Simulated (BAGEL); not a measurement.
**One shape, several levels: Si4H10 (SMILES [SiH3][SiH]([SiH3])[SiH3])**

Wanted: a comparison of 3 runs (B3LYP/6-31G*, PBE0/6-31G*, RI-MP2/6-31G*) of Si4H10. 

The calculation is run with BAGEL 1.2.2.

2 further runs of the same task are left out: 2 set aside as unsound or not needed.

### Step 1. The molecule

Si4H10 has 14 atoms, charge 0, and is taken as a singlet. As SMILES, `[SiH3][SiH]([SiH3])[SiH3]`. The shape is that of a PBE0-D4/def2-TZVP optimisation.

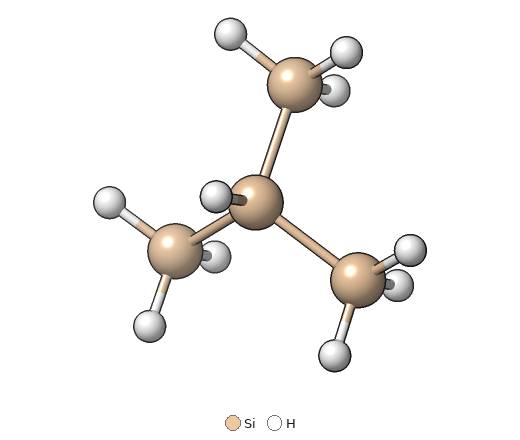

The structure, seen from a chosen angle (silicon light orange, hydrogen white).

### Step 2. A single-point energy at B3LYP/6-31G(d) (density fitting with cc-pvqz-jkfit, spherical functions) (run 1)

Input file input.json:

```json
{ "bagel": [

{
  "title": "molecule",
  "basis": "6-31gs.json",
  "df_basis": "cc-pvqz-jkfit",
  "angstrom": true,
  "geometry": [
    { "atom": "Si", "xyz": [      -1.586600,       0.449770,      -1.468220 ] },
    { "atom": "Si", "xyz": [      -0.437700,      -0.033320,       0.509060 ] },
    { "atom": "Si", "xyz": [       1.124000,       1.651140,       0.941090 ] },
    { "atom": "Si", "xyz": [       0.660040,      -2.085920,       0.297480 ] },
    { "atom": "H", "xyz": [      -2.588800,      -0.607930,      -1.768740 ] },
    { "atom": "H", "xyz": [      -2.287510,       1.758070,      -1.365710 ] },
    { "atom": "H", "xyz": [      -0.615640,       0.517850,      -2.593590 ] },
    { "atom": "H", "xyz": [      -1.409520,      -0.107160,       1.639330 ] },
    { "atom": "H", "xyz": [       2.091010,       1.722300,      -0.187470 ] },
    { "atom": "H", "xyz": [       1.875310,       1.366450,       2.193260 ] },
    { "atom": "H", "xyz": [       0.452630,       2.971990,       1.075490 ] },
    { "atom": "H", "xyz": [       1.404530,      -2.417500,       1.542160 ] },
    { "atom": "H", "xyz": [       1.628750,      -2.008150,      -0.829180 ] },
    { "atom": "H", "xyz": [      -0.310500,      -3.177580,       0.015050 ] }
  ]
},

{ "title": "ks", "xc_func": "b3lyp" },

{ "title": "print", "file": "orbitals.molden", "orbitals": true }

]}
```

The basis set 6-31G* is read from a file made from the Basis Set Exchange's data (not shown).

Started as:

```bash
$ BAGEL_NUM_THREADS=1 BAGEL input.json > input.out
```

Standard output:

```text
* using 1 threads per process

  ===============================================================
  ===============================================================

  *** Geometry ***

  { "atom" : "Si", "xyz" : [     -2.998239,      0.849942,     -2.774534 ] },
  { "atom" : "Si", "xyz" : [     -0.827133,     -0.062966,      0.961984 ] },
  { "atom" : "Si", "xyz" : [      2.124052,      3.120202,      1.778402 ] },
  { "atom" : "Si", "xyz" : [      1.247295,     -3.941818,      0.562156 ] },
  { "atom" : "H", "xyz" : [     -4.892123,     -1.148821,     -3.342434 ] },
  { "atom" : "H", "xyz" : [     -4.322767,      3.322271,     -2.580818 ] },
  { "atom" : "H", "xyz" : [     -1.163391,      0.978595,     -4.901175 ] },
  { "atom" : "H", "xyz" : [     -2.663607,     -0.202503,      3.097885 ] },
  { "atom" : "H", "xyz" : [      3.951436,      3.254675,     -0.354267 ] },
  { "atom" : "H", "xyz" : [      3.543822,      2.582216,      4.144661 ] },
  { "atom" : "H", "xyz" : [      0.855347,      5.616247,      2.032382 ] },
  { "atom" : "H", "xyz" : [      2.654177,     -4.568413,      2.914260 ] },
  { "atom" : "H", "xyz" : [      3.077891,     -3.794854,     -1.566923 ] },
  { "atom" : "H", "xyz" : [     -0.586760,     -6.004756,      0.028440 ] },

  Number of auxiliary basis functions:     1102

  Since a DF basis is specified, we compute 2- and 3-index integrals:
    o Being stored without compression. Storage requirement is 0.075 GB

  Number of basis functions:       92
  Number of electrons      :       66

    * METHOD: MOLECULE                             1.58

  *** Kohn-Sham DFT ***

    * Removing 25565 points whose weight is below 1.00e-10
    * Grid points: 183119

  === Nuclear Repulsion ===
   328.8362976674

       - DIIS with orbital gradients will be used.

  === KS iteration (b3lyp / 6-31gs.json) ===
      0      -1109.88748330          0.09038415           1.33
      1      -1053.55971057          0.07651220           1.49
      2      -1107.63526096          0.07274485           1.39
      3      -1163.02629839          0.02663440           1.21
      4      -1163.68194153          0.01501417           1.42
      5      -1163.93417004          0.00565093           1.32
      6      -1163.95418449          0.00408889           1.44
      7      -1163.97574874          0.00091261           1.24
      8      -1163.97672508          0.00015224           1.51
      9      -1163.97675322          0.00003513           1.53
     10      -1163.97675454          0.00001485           1.37
     11      -1163.97675476          0.00000167           1.49
     12      -1163.97675476          0.00000046           1.47
     13      -1163.97675476          0.00000019           1.50
     14      -1163.97675476          0.00000004           1.50
     15      -1163.97675476          0.00000001           1.45
    * SCF iteration converged.

    * Permanent dipole moment:
           (    0.036084,     0.002668,    -0.041995) a.u.

    * METHOD: KS                                  24.41

    * METHOD: PRINT                                0.02

  ===============================================================
```

Run time: 28 s. Hardware: 1 thread of Intel Xeon 6975P-C (Granite Rapids), shared host; peak memory 0.85 GiB.

### Step 3. A single-point energy at PBE0/6-31G(d) (density fitting with cc-pvqz-jkfit, spherical functions) (run 2)

Input file job.json:

```json
{ "bagel": [

{
  "title": "molecule",
  "basis": "6-31gs.json",
  "df_basis": "cc-pvqz-jkfit",
  "angstrom": true,
  "geometry": [
    { "atom": "Si", "xyz": [      -1.586600,       0.449770,      -1.468220 ] },
    { "atom": "Si", "xyz": [      -0.437700,      -0.033320,       0.509060 ] },
    { "atom": "Si", "xyz": [       1.124000,       1.651140,       0.941090 ] },
    { "atom": "Si", "xyz": [       0.660040,      -2.085920,       0.297480 ] },
    { "atom": "H", "xyz": [      -2.588800,      -0.607930,      -1.768740 ] },
    { "atom": "H", "xyz": [      -2.287510,       1.758070,      -1.365710 ] },
    { "atom": "H", "xyz": [      -0.615640,       0.517850,      -2.593590 ] },
    { "atom": "H", "xyz": [      -1.409520,      -0.107160,       1.639330 ] },
    { "atom": "H", "xyz": [       2.091010,       1.722300,      -0.187470 ] },
    { "atom": "H", "xyz": [       1.875310,       1.366450,       2.193260 ] },
    { "atom": "H", "xyz": [       0.452630,       2.971990,       1.075490 ] },
    { "atom": "H", "xyz": [       1.404530,      -2.417500,       1.542160 ] },
    { "atom": "H", "xyz": [       1.628750,      -2.008150,      -0.829180 ] },
    { "atom": "H", "xyz": [      -0.310500,      -3.177580,       0.015050 ] }
  ]
},

{
  "title": "ks",
  "xc_func": "pbe0"
},

{
  "title": "print",
  "file": "orbitals.molden",
  "orbitals": true
}

]}
```

The basis set 6-31G* is read from a file made from the Basis Set Exchange's data (not shown).

Started as:

```bash
$ BAGEL_NUM_THREADS=1 BAGEL job.json > job.out
```

Standard output:

```text
* using 1 threads per process

  ===============================================================
  ===============================================================

  *** Geometry ***

  { "atom" : "Si", "xyz" : [     -2.998239,      0.849942,     -2.774534 ] },
  { "atom" : "Si", "xyz" : [     -0.827133,     -0.062966,      0.961984 ] },
  { "atom" : "Si", "xyz" : [      2.124052,      3.120202,      1.778402 ] },
  { "atom" : "Si", "xyz" : [      1.247295,     -3.941818,      0.562156 ] },
  { "atom" : "H", "xyz" : [     -4.892123,     -1.148821,     -3.342434 ] },
  { "atom" : "H", "xyz" : [     -4.322767,      3.322271,     -2.580818 ] },
  { "atom" : "H", "xyz" : [     -1.163391,      0.978595,     -4.901175 ] },
  { "atom" : "H", "xyz" : [     -2.663607,     -0.202503,      3.097885 ] },
  { "atom" : "H", "xyz" : [      3.951436,      3.254675,     -0.354267 ] },
  { "atom" : "H", "xyz" : [      3.543822,      2.582216,      4.144661 ] },
  { "atom" : "H", "xyz" : [      0.855347,      5.616247,      2.032382 ] },
  { "atom" : "H", "xyz" : [      2.654177,     -4.568413,      2.914260 ] },
  { "atom" : "H", "xyz" : [      3.077891,     -3.794854,     -1.566923 ] },
  { "atom" : "H", "xyz" : [     -0.586760,     -6.004756,      0.028440 ] },

  Number of auxiliary basis functions:     1102

  Since a DF basis is specified, we compute 2- and 3-index integrals:
    o Being stored without compression. Storage requirement is 0.075 GB

  Number of basis functions:       92
  Number of electrons      :       66

    * METHOD: MOLECULE                             2.51

  *** Kohn-Sham DFT ***

    * Removing 25565 points whose weight is below 1.00e-10
    * Grid points: 183119

  === Nuclear Repulsion ===
   328.8362976674

       - DIIS with orbital gradients will be used.

  === KS iteration (pbe0 / 6-31gs.json) ===
      0      -1109.43894013          0.09009440           1.62
      1      -1053.21491073          0.07478438           1.52
      2      -1107.25320208          0.07258653           1.27
      3      -1162.34024230          0.02711489           1.28
      4      -1162.94941755          0.01773228           1.65
      5      -1163.21454688          0.01105373           1.30
      6      -1163.26365069          0.00974152           1.45
      7      -1163.39358893          0.00141065           1.48
      8      -1163.39540723          0.00017925           1.57
      9      -1163.39545750          0.00003784           1.69
     10      -1163.39545958          0.00000735           1.30
     11      -1163.39545964          0.00000263           1.61
     12      -1163.39545965          0.00000069           1.42
     13      -1163.39545965          0.00000012           1.57
     14      -1163.39545965          0.00000002           1.58
     15      -1163.39545965          0.00000001           1.57
    * SCF iteration converged.

    * Permanent dipole moment:
           (    0.025702,     0.001870,    -0.029918) a.u.

    * METHOD: KS                                  25.51

    * METHOD: PRINT                                0.02

  ===============================================================
```

Run time: 30 s. Hardware: 1 thread of Intel Xeon 6975P-C (Granite Rapids), shared host; peak memory 0.85 GiB.

### Step 4. The energy at RI-MP2/6-31G(d) (density fitting with cc-pvqz-jkfit, spherical functions) (run 3)

Input file calc.json:

```json
{ "bagel": [

{
  "title": "molecule",
  "basis": "6-31gs.json",
  "df_basis": "cc-pvqz-jkfit",
  "angstrom": "true",
  "geometry": [
    { "atom": "Si", "xyz": [   -1.586600,    0.449770,   -1.468220 ] },
    { "atom": "Si", "xyz": [   -0.437700,   -0.033320,    0.509060 ] },
    { "atom": "Si", "xyz": [    1.124000,    1.651140,    0.941090 ] },
    { "atom": "Si", "xyz": [    0.660040,   -2.085920,    0.297480 ] },
    { "atom": "H", "xyz": [   -2.588800,   -0.607930,   -1.768740 ] },
    { "atom": "H", "xyz": [   -2.287510,    1.758070,   -1.365710 ] },
    { "atom": "H", "xyz": [   -0.615640,    0.517850,   -2.593590 ] },
    { "atom": "H", "xyz": [   -1.409520,   -0.107160,    1.639330 ] },
    { "atom": "H", "xyz": [    2.091010,    1.722300,   -0.187470 ] },
    { "atom": "H", "xyz": [    1.875310,    1.366450,    2.193260 ] },
    { "atom": "H", "xyz": [    0.452630,    2.971990,    1.075490 ] },
    { "atom": "H", "xyz": [    1.404530,   -2.417500,    1.542160 ] },
    { "atom": "H", "xyz": [    1.628750,   -2.008150,   -0.829180 ] },
    { "atom": "H", "xyz": [   -0.310500,   -3.177580,    0.015050 ] }
  ]
},
{ "title": "hf" },
{ "title": "mp2", "ncore": 20 }

]}
```

The basis set 6-31G* is read from a file made from the Basis Set Exchange's data (not shown).

Started as:

```bash
$ BAGEL_NUM_THREADS=1 BAGEL calc.json > calc.out
```

Standard output:

```text
* using 1 threads per process

  ===============================================================
  ===============================================================

  *** Geometry ***

  { "atom" : "Si", "xyz" : [     -2.998239,      0.849942,     -2.774534 ] },
  { "atom" : "Si", "xyz" : [     -0.827133,     -0.062966,      0.961984 ] },
  { "atom" : "Si", "xyz" : [      2.124052,      3.120202,      1.778402 ] },
  { "atom" : "Si", "xyz" : [      1.247295,     -3.941818,      0.562156 ] },
  { "atom" : "H", "xyz" : [     -4.892123,     -1.148821,     -3.342434 ] },
  { "atom" : "H", "xyz" : [     -4.322767,      3.322271,     -2.580818 ] },
  { "atom" : "H", "xyz" : [     -1.163391,      0.978595,     -4.901175 ] },
  { "atom" : "H", "xyz" : [     -2.663607,     -0.202503,      3.097885 ] },
  { "atom" : "H", "xyz" : [      3.951436,      3.254675,     -0.354267 ] },
  { "atom" : "H", "xyz" : [      3.543822,      2.582216,      4.144661 ] },
  { "atom" : "H", "xyz" : [      0.855347,      5.616247,      2.032382 ] },
  { "atom" : "H", "xyz" : [      2.654177,     -4.568413,      2.914260 ] },
  { "atom" : "H", "xyz" : [      3.077891,     -3.794854,     -1.566923 ] },
  { "atom" : "H", "xyz" : [     -0.586760,     -6.004756,      0.028440 ] },

  Number of auxiliary basis functions:     1102

  Since a DF basis is specified, we compute 2- and 3-index integrals:
    o Being stored without compression. Storage requirement is 0.075 GB

  Number of basis functions:       92
  Number of electrons      :       66

    * METHOD: MOLECULE                             1.95

  *** RHF ***

  === Nuclear Repulsion ===
   328.8362976674

      * DIIS with orbital gradients will be used.

  === RHF iteration (6-31gs.json) ===
      0      -1161.38296360          0.00764504           0.34
      1      -1161.45617678          0.00239608           0.33
      2      -1161.46311771          0.00058593           0.39
      3      -1161.46354355          0.00009319           0.45
      4      -1161.46355900          0.00001592           0.40
      5      -1161.46355957          0.00000395           0.33
      6      -1161.46355961          0.00000103           0.34
      7      -1161.46355961          0.00000023           0.49
      8      -1161.46355961          0.00000005           0.44
      9      -1161.46355961          0.00000001           0.42
    * SCF iteration converged.

    * Permanent dipole moment:
           (    0.042913,     0.003298,    -0.049912) a.u.

    * METHOD: HF                                   4.54

  *** RHF ***

  === Nuclear Repulsion ===
   328.8362976674

      * DIIS with orbital gradients will be used.

  === RHF iteration (6-31gs.json) ===
      0      -1161.46355961          0.00000000           0.40
    * SCF iteration converged.

    * Permanent dipole moment:
           (    0.042914,     0.003298,    -0.049912) a.u.

  === DF-MP2 calculation ===

    * freezing 20 orbitals
    * 3-index integral transformation done
    * assembly done

      MP2 correlation energy:   -0.3190706931      0.15

      MP2 total energy:       -1161.7826303035

    * METHOD: MP2                                  1.00

  ===============================================================
```

Wall time 9.9 s (1 thread of Intel Xeon 6975P-C (Granite Rapids), shared host); peak memory 0.29 GiB.

### Step 5. All runs side by side

| run | level | frozen core orbitals | energy (Eh) | dipole moment (D) | HOMO energy (eV) | LUMO energy (eV) | wall time |
| --- | --- | --- | --- | --- | --- | --- | --- |
| 1 | B3LYP/6-31G* (density fitting with cc-pvqz-jkfit, spherical functions) | – | -1163.976755 | 0.14 | -7.73 | -0.07 | 28 s |
| 2 | PBE0/6-31G* (density fitting with cc-pvqz-jkfit, spherical functions) | – | -1163.395460 | 0.10 | -7.98 | 0.04 | 30 s |
| 3 | RI-MP2/6-31G* (density fitting with cc-pvqz-jkfit, spherical functions) | 20 | -1161.782630 | – | – | – | 9.9 s |

### Step 6. What came out

```
                                           quantity           value
                                run 3: total energy  -1161.78263 Eh
run 3: correlation energy (20 core orbitals frozen)      -319.1 mEh
```

Totals of different functionals can't be ranked against each other. All runs together took 68 s, the longest 30 s.
